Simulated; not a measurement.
# Si2As3: one candidate structure, part 2 of 4

Aim: relax Si2As3 from this start, corundum type (R-3c, No. 167), and see where it ends.

DFT PBE, scalar-relativistic, plane waves, PAW. The steps go on from the part before.

## 3. Coarse relaxation

input.yaml: that of step 2 with these lines changed.

```diff
@@ -19,3 +19,3 @@
 kpoints:
-  mp_grid: { grid: [6, 6, 6] }
+  mp_grid: { grid: [3, 3, 3] }
 hamiltonian:
@@ -29 +29,6 @@
   eigenvalues: true
+relax:
+  adjacent_minimum: "off"
+  f_tol: 0.04
+  max_steps: 70
+  cell: { stress_tol: 0.4 }
```

The run is started by

```
$ dft run input.yaml --threads 1 --pin off --max-ram 2560MiB --backend cpu --events-out ev --progress --plain --runs-dir out
```

Standard output:

```text
Warning: RAYON_NUM_THREADS=1 ignored (pool sized by the plan → 1); use --threads N
Engine: dft, aarch64-unknown-linux-gnu
Pseudopotentials: kind: paw
Pseudopotential: Si, paw, valence charge 4, recommended cutoff 420 eV (normal), Si.paw
Pseudopotential: As, paw, valence charge 15, recommended cutoff 420 eV (normal), As.paw
Functional definition: PBE
  parameter kappa = 0.804
  parameter beta = 0.06672455060314922
  exchange = pbe_x(kappa = kappa, mu = beta*pi^2/3)
  correlation = pbe_c(beta = beta)
Crystal: 10 atoms, lattice volume = 187.691 Å³
Basis set: ecut = 420 eV, 3673 PW (Γ), exchange–correlation on 90×90×90 points (8 copies of the dense FFT grid, shifted against one another)
Bands: 64, of which v1, the nominal top of the filled ones, is band 53 counted from 1 (52 counted from 0)
Symmetry: 12 space group operations
Space group: R-3c (ITA 167), of the structure as read, at distance tolerance 5.7e-5 Å
k-points: 6 of 27
Non-local potential: Si, projectors of the file, l = 0: 2, l = 1: 2, l = 2: 2
Non-local potential: As, projectors of the file, l = 0: 2, l = 1: 2, l = 2: 3, l = 3: 1
PAW form: soft (Blöchl's): semilocal exchange-correlation on the pseudo side does not see the compensation charge
PAW one-centre angular grid: Si, 110 points (default); XC on 64 Gauss nodes
PAW one-centre angular grid: As, 590 points (default); XC on 64 Gauss nodes
Initial density: superposition of atomic densities (neutral atoms: chi_scale 0, normalization atom), corrected by the library's trained network
Initial wavefunctions: pseudopotential atomic-orbital guess
Functional: x = pbe(κ = 0.804, μ = 0.2195149727645171), c = pbe(β = 0.06672455060314922)
SCF iter   1: F=—  HF=-31677.869592 eV  |F-HF|=—  |Δ(HF+E_count)|=         —  Δρ=2.52e-3  dr2=1.56e-2  ethr=1.77e-3  ⟨swp⟩=6.8  Hψ=1527  notcnv=0  defer=6
preconditioner: auto → Kerker (q_TF=auto, 2.480 Å⁻¹)  [metal: Δε(μ)=0.058 eV  Ē_g=8.766 eV  σ=0.100 eV  W_gap=0.32  n_scr=58 (ndim 8)  ℏωp=18.4 eV  f_vac=0.006  D(μ)=6.54/eV (n_scr^D=58)]
SCF iter   2: F=—  HF=-31677.867367 eV  |F-HF|=—  |Δ(HF+E_count)|=   2.22e-3  Δρ=1.51e-3  dr2=6.00e-3  ethr=1.47e-5  ⟨swp⟩=2.2  Hψ=559  notcnv=0  defer=6
SCF iter   3: F=—  HF=-31677.867251 eV  |F-HF|=—  |Δ(HF+E_count)|=   1.17e-4  Δρ=3.48e-4  dr2=3.70e-4  ethr=5.66e-6  ⟨swp⟩=2.0  Hψ=673  notcnv=0  defer=6
SCF iter   4: F=—  HF=-31677.866792 eV  |F-HF|=—  |Δ(HF+E_count)|=   4.59e-4  Δρ=2.23e-4  dr2=1.79e-4  ethr=3.49e-7  ⟨swp⟩=2.0  Hψ=673  notcnv=0  defer=6
SCF iter   5: F=—  HF=-31677.866801 eV  |F-HF|=—  |Δ(HF+E_count)|=   9.75e-6  Δρ=8.64e-5  dr2=2.71e-5  ethr=1.69e-7  ⟨swp⟩=2.0  Hψ=673  notcnv=0  defer=6
SCF iter   6: F=—  HF=-31677.866810 eV  |F-HF|=—  |Δ(HF+E_count)|=   8.88e-6  Δρ=2.86e-5  dr2=3.46e-6  ethr=2.56e-8  ⟨swp⟩=2.0  Hψ=673  notcnv=0  defer=6
SCF iter   7: F=—  HF=-31677.866812 eV  |F-HF|=—  |Δ(HF+E_count)|=   1.87e-6  Δρ=8.69e-6  dr2=2.34e-7  ethr=3.26e-9  ⟨swp⟩=2.2  Hψ=600  notcnv=0  defer=6
SCF iter   8: F=-31677.866812 eV  HF=-31677.866812 eV  |F-HF|=5.62e-9  |Δ(HF+E_count)|=   2.18e-7  Δρ=1.65e-6  dr2=6.54e-9  ethr=9.43e-11  ⟨swp⟩=9.7  Hψ=1631  notcnv=0
SCF 1 converged in 8 iterations: F = -31677.866812 eV  dr2 = 6.54e-9
relax step   1: F+E_penalty+E_count = -31677.86681243 eV  Δ(F+E_penalty+E_count) = +0.000e0 eV  max|allowed force component| = 3.994e-1 eV/Å  Δτ_max = 0.0000 Å  P = +4.358 GPa  Ω = 187.691 Å³  (8 SCF iters, dr2 threshold 1.00e-7 eV, accepted)
Crystal: 10 atoms, lattice volume = 195.884 Å³
Basis set: ecut = 420 eV, 3835 PW (Γ), exchange–correlation on 90×90×90 points (8 copies of the dense FFT grid, shifted against one another)
Initial density: handed on by an earlier stage of this run
Initial wavefunctions: those handed on with the density
iter 1 solved again at ethr=1.69e-5 eV; its pass at ethr=3.10e-3 eV (dr2=1.79e-2 eV) is discarded
SCF iter   1: F=—  HF=-31678.050575 eV  |F-HF|=—  |Δ(HF+E_count)|=         —  Δρ=3.34e-3  dr2=1.82e-2  ethr=1.69e-5  ⟨swp⟩=1.7  Hψ=1753  notcnv=0
preconditioner: auto → LDOS  [metal: Δε(μ)=0.060 eV  Ē_g=8.563 eV  σ=0.100 eV  W_gap=0.30  n_scr=58 (ndim 8)  ℏωp=18.0 eV  f_vac=0.011  D(μ)=7.79/eV (n_scr^D=58)  β→1.0]
SCF iter   2: F=—  HF=-31678.047408 eV  |F-HF|=—  |Δ(HF+E_count)|=   3.17e-3  Δρ=7.22e-4  dr2=1.23e-3  ethr=1.69e-5  ⟨swp⟩=2.0  Hψ=522  notcnv=0
SCF iter   3: F=—  HF=-31678.047382 eV  |F-HF|=—  |Δ(HF+E_count)|=   2.64e-5  Δρ=2.38e-4  dr2=1.71e-4  ethr=1.16e-6  ⟨swp⟩=2.2  Hψ=574  notcnv=0
SCF iter   4: F=—  HF=-31678.047380 eV  |F-HF|=—  |Δ(HF+E_count)|=   1.53e-6  Δρ=9.42e-5  dr2=2.78e-5  ethr=1.61e-7  ⟨swp⟩=2.0  Hψ=703  notcnv=0
SCF iter   5: F=—  HF=-31678.047373 eV  |F-HF|=—  |Δ(HF+E_count)|=   6.91e-6  Δρ=2.63e-5  dr2=2.05e-6  ethr=2.63e-8  ⟨swp⟩=2.0  Hψ=703  notcnv=0
SCF iter   6: F=-31678.047373 eV  HF=-31678.047373 eV  |F-HF|=4.05e-9  |Δ(HF+E_count)|=   6.00e-8  Δρ=6.61e-6  dr2=7.19e-8  ethr=9.43e-10  ⟨swp⟩=6.5  Hψ=1498  notcnv=0
SCF 2 converged in 6 iterations: F = -31678.047373 eV  dr2 = 7.19e-8
relax step   2: F+E_penalty+E_count = -31678.04737322 eV  Δ(F+E_penalty+E_count) = -1.806e-1 eV  max|allowed force component| = 1.705e-1 eV/Å  Δτ_max = 0.0532 Å  P = +0.650 GPa  Ω = 195.884 Å³  energy of the carried Pulay correction = -1.187e-3 eV  (6 SCF iters, dr2 threshold 1.00e-6 eV, accepted)
Crystal: 10 atoms, lattice volume = 197.609 Å³
Basis set: ecut = 420 eV, 3877 PW (Γ), exchange–correlation on 90×90×90 points (8 copies of the dense FFT grid, shifted against one another)
iter 1 solved again at ethr=2.88e-6 eV; its pass at ethr=3.10e-3 eV (dr2=3.05e-3 eV) is discarded
SCF iter   1: F=—  HF=-31678.065490 eV  |F-HF|=—  |Δ(HF+E_count)|=         —  Δρ=1.30e-3  dr2=3.14e-3  ethr=2.88e-6  ⟨swp⟩=2.0  Hψ=1711  notcnv=0
preconditioner: auto → LDOS  [metal: Δε(μ)=0.073 eV  Ē_g=8.534 eV  σ=0.100 eV  W_gap=0.39  n_scr=58 (ndim 8)  ℏωp=17.9 eV  f_vac=0.012  D(μ)=7.23/eV (n_scr^D=58)  β→1.0]
SCF iter   2: F=—  HF=-31678.065289 eV  |F-HF|=—  |Δ(HF+E_count)|=   2.01e-4  Δρ=5.16e-4  dr2=1.22e-3  ethr=2.88e-6  ⟨swp⟩=2.0  Hψ=518  notcnv=0
SCF iter   3: F=—  HF=-31678.064964 eV  |F-HF|=—  |Δ(HF+E_count)|=   3.25e-4  Δρ=1.27e-4  dr2=5.90e-5  ethr=1.15e-6  ⟨swp⟩=2.0  Hψ=510  notcnv=0
SCF iter   4: F=—  HF=-31678.064964 eV  |F-HF|=—  |Δ(HF+E_count)|=   4.89e-7  Δρ=3.11e-5  dr2=1.82e-6  ethr=5.56e-8  ⟨swp⟩=2.0  Hψ=505  notcnv=0
SCF iter   5: F=-31678.064965 eV  HF=-31678.064965 eV  |F-HF|=3.98e-8  |Δ(HF+E_count)|=   8.76e-7  Δρ=7.76e-6  dr2=1.42e-7  ethr=9.43e-10  ⟨swp⟩=6.0  Hψ=1637  notcnv=0
SCF 3 converged in 5 iterations: F = -31678.064965 eV  dr2 = 1.42e-7
relax step   3: F+E_penalty+E_count = -31678.06496450 eV  Δ(F+E_penalty+E_count) = -1.759e-2 eV  max|allowed force component| = 1.106e-1 eV/Å  Δτ_max = 0.0137 Å  P = +0.009 GPa  Ω = 197.609 Å³  energy of the carried Pulay correction = -1.431e-3 eV  (5 SCF iters, dr2 threshold 1.00e-6 eV, accepted)
Crystal: 10 atoms, lattice volume = 199.499 Å³
Basis set: ecut = 420 eV, 3913 PW (Γ), exchange–correlation on 90×90×90 points (8 copies of the dense FFT grid, shifted against one another)
iter 1 solved again at ethr=8.80e-6 eV; its pass at ethr=3.10e-3 eV (dr2=9.33e-3 eV) is discarded
SCF iter   1: F=—  HF=-31678.066906 eV  |F-HF|=—  |Δ(HF+E_count)|=         —  Δρ=2.28e-3  dr2=9.22e-3  ethr=8.80e-6  ⟨swp⟩=1.8  Hψ=2058  notcnv=0
preconditioner: auto → LDOS  [insulator: Δε(μ)=0.139 eV  Ē_g=8.511 eV  σ=0.100 eV  W_gap=0.58  n_scr=58 (ndim 8)  ℏωp=17.8 eV  f_vac=0.016  D(μ)=3.20/eV (n_scr^D=14)  ε∞_Penn≈5.4  β→1.0]
SCF iter   2: F=—  HF=-31678.067684 eV  |F-HF|=—  |Δ(HF+E_count)|=   7.77e-4  Δρ=8.74e-4  dr2=4.05e-3  ethr=8.70e-6  ⟨swp⟩=2.0  Hψ=506  notcnv=0
SCF iter   3: F=—  HF=-31678.066552 eV  |F-HF|=—  |Δ(HF+E_count)|=   1.13e-3  Δρ=2.64e-4  dr2=3.41e-4  ethr=3.82e-6  ⟨swp⟩=2.0  Hψ=506  notcnv=0
SCF iter   4: F=—  HF=-31678.066499 eV  |F-HF|=—  |Δ(HF+E_count)|=   5.33e-5  Δρ=5.82e-5  dr2=1.23e-5  ethr=3.22e-7  ⟨swp⟩=2.0  Hψ=492  notcnv=0
SCF iter   5: F=-31678.066498 eV  HF=-31678.066498 eV  |F-HF|=1.24e-7  |Δ(HF+E_count)|=   1.18e-6  Δρ=1.05e-5  dr2=1.95e-7  ethr=7.21e-10  ⟨swp⟩=5.8  Hψ=1856  notcnv=0
SCF 4 converged in 5 iterations: F = -31678.066498 eV  dr2 = 1.95e-7
relax step   4: F+E_penalty+E_count = -31678.06649798 eV  Δ(F+E_penalty+E_count) = -1.533e-3 eV  max|allowed force component| = 8.363e-2 eV/Å  Δτ_max = 0.0335 Å  P = -0.552 GPa  Ω = 199.499 Å³  energy of the carried Pulay correction = -1.696e-3 eV  (5 SCF iters, dr2 threshold 7.64e-7 eV, accepted)
Crystal: 10 atoms, lattice volume = 198.171 Å³
Basis set: ecut = 420 eV, 3919 PW (Γ), exchange–correlation on 90×90×90 points (8 copies of the dense FFT grid, shifted against one another)
iter 1 solved again at ethr=2.05e-6 eV; its pass at ethr=3.10e-3 eV (dr2=2.17e-3 eV) is discarded
SCF iter   1: F=—  HF=-31678.078085 eV  |F-HF|=—  |Δ(HF+E_count)|=         —  Δρ=1.24e-3  dr2=2.12e-3  ethr=2.05e-6  ⟨swp⟩=2.3  Hψ=2068  notcnv=0
preconditioner: auto → LDOS  [metal: Δε(μ)=0.091 eV  Ē_g=8.529 eV  σ=0.100 eV  W_gap=0.45  n_scr=58 (ndim 8)  ℏωp=17.9 eV  f_vac=0.012  D(μ)=4.85/eV (n_scr^D=26)  β→1.0]
SCF iter   2: F=—  HF=-31678.078170 eV  |F-HF|=—  |Δ(HF+E_count)|=   8.49e-5  Δρ=2.90e-4  dr2=3.24e-4  ethr=2.00e-6  ⟨swp⟩=2.0  Hψ=497  notcnv=0
SCF iter   3: F=—  HF=-31678.078141 eV  |F-HF|=—  |Δ(HF+E_count)|=   2.91e-5  Δρ=1.46e-4  dr2=1.06e-4  ethr=3.06e-7  ⟨swp⟩=2.8  Hψ=721  notcnv=0
SCF iter   4: F=—  HF=-31678.078114 eV  |F-HF|=—  |Δ(HF+E_count)|=   2.62e-5  Δρ=5.73e-5  dr2=1.40e-5  ethr=9.98e-8  ⟨swp⟩=2.0  Hψ=470  notcnv=0
SCF iter   5: F=-31678.078110 eV  HF=-31678.078111 eV  |F-HF|=4.91e-7  |Δ(HF+E_count)|=   3.75e-6  Δρ=1.29e-5  dr2=7.00e-7  ethr=9.43e-10  ⟨swp⟩=4.7  Hψ=1739  notcnv=0
SCF 5 converged in 5 iterations: F = -31678.078110 eV  dr2 = 7.00e-7
relax step   5: F+E_penalty+E_count = -31678.07811015 eV  Δ(F+E_penalty+E_count) = -1.161e-2 eV  max|allowed force component| = 3.493e-2 eV/Å  Δτ_max = 0.0152 Å  P = -0.185 GPa  Ω = 198.171 Å³  energy of the carried Pulay correction = -1.510e-3 eV  (5 SCF iters, dr2 threshold 1.00e-6 eV, accepted)
Basis set: ecut = 420 eV, 3919 PW (Γ), exchange–correlation on 96×96×96 points (8 copies of the dense FFT grid, shifted against one another)
Initial wavefunctions: pseudopotential atomic-orbital guess (no wavefunctions were taken with the density)
iter 1 solved again at ethr=2.51e-8 eV; its pass at ethr=3.10e-3 eV (dr2=2.66e-5 eV) is discarded
SCF iter   1: F=—  HF=-31678.080057 eV  |F-HF|=—  |Δ(HF+E_count)|=         —  Δρ=5.58e-5  dr2=1.31e-6  ethr=2.51e-8  ⟨swp⟩=3.5  Hψ=2450  notcnv=0
preconditioner: auto → LDOS  [metal: Δε(μ)=0.092 eV  Ē_g=8.529 eV  σ=0.100 eV  W_gap=0.45  n_scr=58 (ndim 8)  ℏωp=17.9 eV  f_vac=0.013  D(μ)=4.82/eV (n_scr^D=26)  β→1.0]
SCF iter   2: F=—  HF=-31678.080097 eV  |F-HF|=—  |Δ(HF+E_count)|=   3.96e-5  Δρ=1.51e-5  dr2=8.68e-7  ethr=1.23e-9  ⟨swp⟩=2.0  Hψ=704  notcnv=0
SCF iter   3: F=—  HF=-31678.080096 eV  |F-HF|=—  |Δ(HF+E_count)|=   1.03e-6  Δρ=4.89e-6  dr2=2.96e-8  ethr=8.19e-10  ⟨swp⟩=2.0  Hψ=699  notcnv=0
SCF iter   4: F=-31678.080096 eV  HF=-31678.080096 eV  |F-HF|=2.34e-9  |Δ(HF+E_count)|=   1.21e-7  Δρ=8.08e-7  dr2=7.62e-10  ethr=6.04e-12  ⟨swp⟩=6.7  Hψ=1601  notcnv=0
SCF 6 converged in 4 iterations: F = -31678.080096 eV  dr2 = 7.62e-10
relax step   6: F+E_penalty+E_count = -31678.08009601 eV  Δ(F+E_penalty+E_count) = -1.986e-3 eV  max|allowed force component| = 3.502e-2 eV/Å  Δτ_max = 0.0000 Å  P = -0.173 GPa  Ω = 198.171 Å³  stress off target by 3.05e-1 GPa  SCF on the basis re-selected at this cell (its energy is not comparable with the rows above)  (4 SCF iters)
basis re-selected at this cell: Δ(F+E_penalty+E_count) = -1.986e-3 eV, ΔP = +0.012 GPa vs the last step (what re-selecting the basis moved, of the pressure what is left beyond the Pulay correction that the steps carried, after the strain that the cell walked since its last selection, with what the two solves' SCF thresholds leave and, on support functions, any second-order correction that the steps lacked; it is no measure of the basis error at this ecutwfc). The dense FFT grid was sized anew with the basis: this SCF ran on 48×48×48 points, the steps before it on 45×45×45, so part of this shift can come from that change (see relax.cell in the input reference). This SCF's stress stands 3.05e-1 GPa from its target on what of the cell is left free (relax.cell.stress_tol is 4.00e-1 GPa) and its largest allowed force component is 3.50e-2 eV/Å (relax.f_tol is 4.00e-2 eV/Å): within both
SCF converged after 4 iterations
Free energy (F): -31678.080096 eV
Harris-Foulkes:  -31678.080096 eV  (|F-HF|=2.34e-9)
Internal energy: -31678.055984 eV  (E = F + TS)
E sigma→0 (E₀):  -31678.068040 eV
Entropy (-TS):   -0.024112 eV (-2.411 meV/atom)
Fermi energy:    9.461260 eV
--- Per-component energies (eV) ---
  E_band       = -1399.738062
  E_kinetic    = 781.842543
  E_local      = -11117.939819  (includes V_loc(G=0)·N_el)
  E_nonlocal   = -3924.997708
  E_hartree    = 6070.457290
  E_xc         = -697.532272
  E_vxc        = -664.754302  (∫ρ·V_xc dr)
  E_paw        = -13059.655719  (= ΣΔE_a)
  E_vpaw       = 1385.195928  (= ΣTr[D̂ρ^β])
  E_aug_tail   = 0.000070  (compensation charges beyond the density's cutoff)
  E_ewald      = -9730.230368
  E_smearing   = -0.024112  (= −TS)
  E_closure    = -0.000000  (closes the sum)
  Σ components = -31678.080096   (vs F -31678.080096, Δ=0.00e0)
--- Forces (eV/Å), atoms counted from 1 ---
  atom   1  Si    -0.00000000     0.00000000    -0.03501683
  atom   2  Si     0.00000000    -0.00000000     0.03501683
  atom   3  Si     0.00000000    -0.00000000     0.03501683
  atom   4  Si    -0.00000000     0.00000000    -0.03501683
  atom   5  As    -0.01745872     0.00000000    -0.00000000
  atom   6  As     0.00872936    -0.01511970    -0.00000000
  atom   7  As     0.00872936     0.01511970     0.00000000
  atom   8  As     0.01745872    -0.00000000     0.00000000
  atom   9  As    -0.00872936     0.01511970     0.00000000
  atom  10  As    -0.00872936    -0.01511970    -0.00000000
  max |Σ_I F_I| component: 1.73e-17 eV/Å
--- Stress (GPa, compression-positive) ---
       -0.304871       0.000000      -0.000000
        0.000000      -0.304871      -0.000000
       -0.000000      -0.000000       0.091874
  P = ⅓ Tr σ = -0.1726 GPa (-1.726 kbar)
--- Band table (eV; the first three rows and the last of 6) ---
  k-point 0: bands = ["-26.1485", "-26.1483", "-26.1483", "-26.1482", "-26.1478", "-26.1478", "-26.1420", "-26.1412", "-26.1412", "-26.1408", "-26.1408", "-26.1398", "-26.1361", "-26.1344", "-26.1332", "-26.1332", "-26.1329", "-26.1329", "-26.1180", "-26.1180", "-26.1169", "-26.1156", "-26.1153", "-26.1153", "-26.1131", "-26.1103", "-26.1097", "-26.1097", "-26.1078", "-26.1078", "-4.7714", "-2.0218", "-1.3694", "-1.3694", "-0.7204", "-0.7204", "-0.0189", "0.4727", "1.9758", "3.5102", "3.5102", "3.9939", "4.9169", "4.9169", "5.4160", "7.6131", "7.8853", "7.8853", "8.2808", "8.5790", "8.5790", "9.6185", "9.6185", "9.9712", "9.9712", "11.5301", "11.8718", "12.6697", "12.6697", "12.8403", "12.8403", "12.8591", "14.2256", "14.3230"]
  k-point 1: bands = ["-26.1495", "-26.1494", "-26.1484", "-26.1483", "-26.1477", "-26.1476", "-26.1423", "-26.1414", "-26.1406", "-26.1404", "-26.1400", "-26.1394", "-26.1357", "-26.1350", "-26.1333", "-26.1333", "-26.1327", "-26.1326", "-26.1180", "-26.1177", "-26.1167", "-26.1156", "-26.1151", "-26.1151", "-26.1123", "-26.1106", "-26.1099", "-26.1098", "-26.1083", "-26.1081", "-4.2640", "-2.8808", "-1.6483", "-1.5211", "-1.2678", "-1.0189", "0.6926", "1.3012", "1.7642", "3.8541", "4.4939", "4.7912", "5.4730", "5.5075", "6.4656", "6.4903", "6.7135", "7.2204", "7.9772", "8.1247", "8.2382", "8.5375", "9.3859", "9.8306", "10.5865", "10.8763", "11.4407", "11.6170", "12.2597", "12.9564", "13.2264", "13.5992", "13.6639", "14.1191"]
  k-point 2: bands = ["-26.1496", "-26.1496", "-26.1483", "-26.1480", "-26.1479", "-26.1477", "-26.1422", "-26.1412", "-26.1407", "-26.1405", "-26.1400", "-26.1394", "-26.1357", "-26.1349", "-26.1336", "-26.1333", "-26.1328", "-26.1324", "-26.1179", "-26.1171", "-26.1165", "-26.1157", "-26.1152", "-26.1150", "-26.1121", "-26.1106", "-26.1099", "-26.1099", "-26.1091", "-26.1082", "-4.1591", "-2.5261", "-2.0380", "-1.9877", "-1.6937", "-0.9253", "1.4727", "1.7765", "2.2863", "3.9658", "4.2142", "4.6617", "4.9841", "5.3248", "5.7598", "6.3246", "6.9140", "7.1684", "7.7781", "8.1813", "8.5001", "8.8579", "8.8789", "9.4783", "11.0004", "11.1170", "11.6226", "11.7917", "12.2064", "12.9484", "12.9609", "13.6350", "13.8326", "14.2323"]
  k-point 5: bands = ["-26.1496", "-26.1495", "-26.1484", "-26.1481", "-26.1478", "-26.1478", "-26.1416", "-26.1416", "-26.1409", "-26.1403", "-26.1398", "-26.1398", "-26.1354", "-26.1354", "-26.1336", "-26.1333", "-26.1328", "-26.1324", "-26.1169", "-26.1168", "-26.1168", "-26.1160", "-26.1152", "-26.1150", "-26.1114", "-26.1113", "-26.1101", "-26.1094", "-26.1094", "-26.1088", "-3.6342", "-3.4588", "-2.4087", "-1.6213", "-1.3553", "-0.9066", "1.5100", "2.0003", "2.6019", "3.0521", "4.4012", "5.1970", "5.3575", "5.4703", "6.2694", "6.3442", "6.4449", "7.1897", "7.5338", "7.5618", "8.1342", "8.4567", "8.9824", "9.0034", "10.4443", "11.0630", "11.8129", "11.8888", "12.5585", "12.8769", "13.2149", "13.7570", "13.8068", "14.4790"]
--- Relaxed structure (5 steps of the walk, 5 accepted, 1 SCFs on fresh bases) ---
  F+E_penalty+E_count = -31678.08009601 eV   max|allowed force component| = 3.502e-2 eV/Å   (the final SCF, on the basis selected at the relaxed cell)
  cell:  # Å, volume = 198.1715 Å³
    - [3.126889583367183, 1.8053105426487062, 5.850937578334549]
    - [-3.126889583367183, 1.8053105426487062, 5.850937578334549]
    - [2.8958809733952187e-33, -3.610621085401134, 5.8509375783025455]
  atoms:
    - { symbol: Si, position: [0.851842086730082, 0.851842086730082, 0.851842086730082] }
    - { symbol: Si, position: [0.6481579132699181, 0.6481579132699181, 0.648157913269918] }
    - { symbol: Si, position: [0.1481579132699182, 0.1481579132699182, 0.1481579132699182] }
    - { symbol: Si, position: [0.35184208673008194, 0.35184208673008194, 0.35184208673008194] }
    - { symbol: As, position: [0.04538137201565112, 0.45461862798434916, 0.7500000000000001] }
    - { symbol: As, position: [0.7500000000000002, 0.04538137201565101, 0.4546186279843491] }
    - { symbol: As, position: [0.45461862798434904, 0.7500000000000002, 0.045381372015650845] }
    - { symbol: As, position: [0.954618627984349, 0.545381372015651, 0.25000000000000006] }
    - { symbol: As, position: [0.24999999999999994, 0.9546186279843492, 0.545381372015651] }
    - { symbol: As, position: [0.5453813720156511, 0.25000000000000006, 0.9546186279843492] }
```

Run time: 34 s. Hardware: 1 thread of Arm Neoverse V2, shared host; peak memory 0.47 GiB.

Relaxation path:

| step | energy from step 1 (eV/cell) | largest force component (eV/Å) | pressure (GPa) | volume (Å³) |
| --- | --- | --- | --- | --- |
| 1 | 0.0000 | 0.3994 | 4.36 | 187.69 |
| 2 | -0.1806 | 0.1705 | 0.65 | 195.88 |
| 3 | -0.1982 | 0.1106 | 0.01 | 197.61 |
| 4 | -0.1997 | 0.0836 | -0.55 | 199.50 |
| 5 | -0.2113 | 0.0349 | -0.18 | 198.17 |
| 6 | -0.2133 | 0.0350 | -0.17 | 198.17 |

Step 1 is the start. Step 6 repeats the geometry before it on a plane-wave basis chosen anew for that cell, so its energy need not be comparable with the rows above.

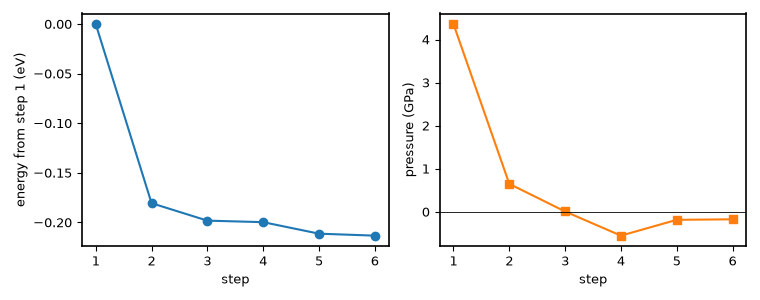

Energy and pressure along the relaxation.

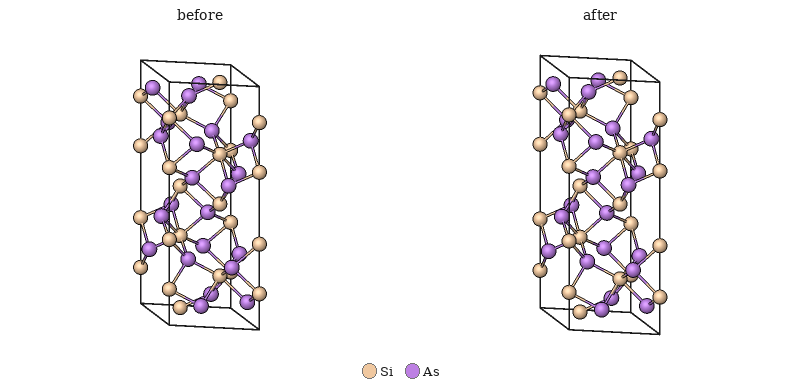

Before and after, at one scale.

Lengths and angles in the start's conventional setting:

|  | before | after | change |
| --- | --- | --- | --- |
| a (Å) | 6.198 | 6.254 | +0.9 % |
| b (Å) | 6.198 | 6.254 | +0.9 % |
| c (Å) | 16.923 | 17.553 | +3.7 % |
| volume (Å³/atom) | 18.77 | 19.82 | +5.6 % |
| shortest distance (Å) | 2.416 | 2.488 | +3.0 % |
| space group (0.01 Å) | R-3c | R-3c | same |

The run keeps the 12 symmetry operations of the start, so it could not have lowered the symmetry.

[end of part 2 of 4]
